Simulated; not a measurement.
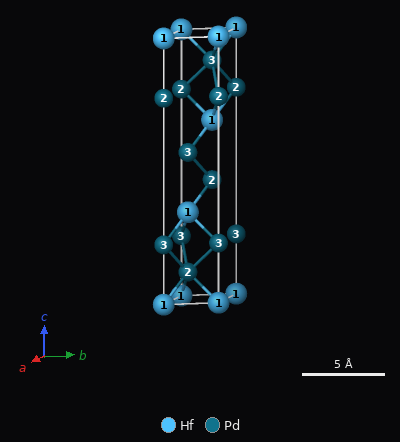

*The structure as given in the input (ball-and-stick view of the cell 3 times as large as that of the calculation, set on its symmetry axes, seen slightly off an axis; atoms are numbered from 1 in the order of the input).*

Near neighbours in the crystal (not all of them lie inside the picture): Hf has 6 Pd at 2.69 Å; Pd has 3 Hf at 2.69 Å and 3 Pd at 2.77 Å.

# Run report: HfPd2, single-point calculation

System: HfPd2 (3 atoms in the cell).
Method: DFT, PBE, plane waves, PAW, Ueff = 1 eV on Pd d.

The structure was made by swapping elements on the sites of another compound; it need not be a known phase.

The input
```yaml
crystal:
  lattice:
    - [1.7202205342, 0.9931697885, 5.5396071581]
    - [-1.7202205342, 0.9931697885, 5.5396071581]
    - [0.0, -1.986339577, 5.5396071581]
  atoms:
    - { symbol: Hf, position: [0.0, 0.0, 0.0] }
    - { symbol: Pd, position: [0.7753737785, 0.7753737785, 0.7753737785] }
    - { symbol: Pd, position: [0.2246262215, 0.2246262215, 0.2246262215] }
basis:
  ecutwfc: 420
kpoints:
  mp_grid: { grid: [18, 18, 18] }
hamiltonian:
  xc: pbe
  hubbard: { sites: [{ species: Pd, l: d, u_eff: 1.0 }], double_counting: fll }
scf:
  occupations: { method: gaussian, width: 0.1 }
  convergence: { dr2_threshold: 1.0e-09 }
  algorithm: direct_min
output:
  forces: true
  eigenvalues: true
  stress: true
```

Run as:
```bash
dft run input.yaml --threads 1 --pin off --max-ram 2560MiB --backend cpu --events-out ev --progress --plain --runs-dir out
```

Log
```
Warning: output.stress: scf.convergence.dr2_threshold = 1e-9 eV is looser than the 3e-10 eV advised for a printed stress (1e-10 eV for each atom of the cell: 3). What an SCF threshold leaves in a stress goes as its square root, and in the free energy as the threshold itself, and one threshold admits the most on a small cell: of the crystals measured, under no hybrid functional and no lock of the moments, on runs that ended without the residual-converged pass, on stresses that held no estimate of that error, the worst erred by over 100 MPa in a component at 1e-7 eV an atom and by under 5 at 1e-10. Set scf.convergence.dr2_threshold to 3e-10 eV or tighter. The threshold is an SCF's pass mark: one that does not reach it within its budget of iterations ends unconverged, or closes short of it on a stop that the run arms, and scf.convergence.dr2_threshold's page says what that costs each kind of run
basis.fft_grid_basis auto: the FFT boxes are laid along the combinations [[1, 0, -1], [0, 1, -1], [0, 0, 1]] of the cell's own vectors, 3.440, 3.440 and 5.885 Å long. The dense box has 24×24×40 points. Along the cell's own vectors, as sized, it would have 40×40×40, 2.78 times as many. Of the 12 symmetry operations that the crystal satisfies within crystal.symmetry.tolerance (time reversal apart; of a slab, those that keep its plane) the dense box along the cell's own vectors carries 12, and the one as laid loses 8 of those. basis.fft_grid_basis: typed keeps the cell's own vectors: state it where this run's energies or levels are differenced outside the engine with another run's, or held beside a run that keeps those vectors.
Hf: projections on atomic orbitals take those of the free atom [Kr 4d10] 4f14 5s2 5p6 5d2 6s2, of charge +0.00 (hamiltonian.pseudopotentials.projection_atoms); the dataset's partial waves leave at most 4.9e-5 of an orbital's norm unspanned inside its sphere
Pd: projections on atomic orbitals take those of the free atom [Ar 3d10] 4s2 4p6 4d10, of charge +0.00 (hamiltonian.pseudopotentials.projection_atoms); the dataset's partial waves leave at most 1.0e-5 of an orbital's norm unspanned inside its sphere
Engine: dft, aarch64-unknown-linux-gnu
Pseudopotentials: kind: paw
Pseudopotential: Hf, paw, valence charge 26, recommended cutoff 420 eV (normal), Hf.paw
Pseudopotential: Pd, paw, valence charge 18, recommended cutoff 420 eV (normal), Pd.paw
Functional definition: PBE
  parameter kappa = 0.804
  parameter beta = 0.06672455060314922
  exchange = pbe_x(kappa = kappa, mu = beta*pi^2/3)
  correlation = pbe_c(beta = beta)
davidson cushion auto → off  (block headroom 7 ≥ Hubbard manifold empty extent 0; pin scf.eigensolver.cushion to override)
Error: memory limit exceeded: the `scf loop` phase needs 4.19 GiB against the run's memory maximum of 2.50 GiB; largest carriers: free-energy minimisation 3.09 GiB, wavefunctions 0.36 GiB, hubbard atomic tables 0.34 GiB, unmodelled-tail allowance 0.28 GiB, plane-wave basis 0.04 GiB; wavefunction blocks cannot be spilled: direct minimisation (scf.algorithm: direct_min) keeps further sets of wavefunction blocks in memory
with nothing else changed it takes a maximum of at least 4.20 GiB, with nothing to spare, and 4.62 GiB leaves up to a tenth: --max-ram 4.62GiB where that set the maximum, else more of the term that did, and with no share typed, where 4.62 GiB is over 0.88 of the host's memory or its container's limit, a share of 0.88 or more that holds the maximum too (--max-ram-frac F), where one does; The budget is ten elevenths of this run's memory maximum, which was set by `override`, `--max-ram`. Only more of that lifts it, as far as the next of its terms, where there is one: `probe`, the memory found free on the host or within its container's limit (plus what this process already holds); `hard-limit-fraction`, `--max-ram-frac`'s share of the host's memory or its container's limit, at most the whole. Or run on fewer --threads (every phase holds memory for each worker), or reduce the deck (k-points, bands, cutoff, basis.xc_grid; a resume cannot: its deck is fixed); --dry-run prints the memory plan (there is none under scf.eigensolver.kind: dense, nor of a phonons: deck that is refused for the q-mesh of its integrals; under relax.cell it leaves out what runs after the relaxation; the manual's page Python interface lists what else it leaves out, under The engine at run.memory_plan())
```

Outcome

```json
{"quantity": "outcome", "value": "refused by the program"}
{"quantity": "space group (tolerance 0.01 Å)", "value": "R-3m (166)"}
{"quantity": "hardware", "value": "1 thread of Arm Neoverse V1, 24 GiB of memory available, shared host"}
```

What went wrong

Settings chosen away from the usual ones: scf.convergence.dr2_threshold set to 1e-09; hamiltonian.hubbard set to {"sites": [{"species": "Pd", "l": "d", "u_eff": 1.0}], "double_counting": "fll"}; scf.algorithm set to direct_min. The program refused the input: “memory limit exceeded: the `scf loop` phase needs 4.19 GiB against the run's memory maximum of 2.50 GiB; largest carriers: free-energy minimisation 3.09 GiB, wavefunctions 0.36 GiB, hubbard atomic tables 0.34 GiB, unmodelled-tail allowance 0.28 GiB, plane-wave basis 0.04 GiB …”

The run behind this (3 atoms in its input) lasted 5.5 s of wall time on one thread of Arm Neoverse V1. The machine was shared with other jobs. The program was a development build.
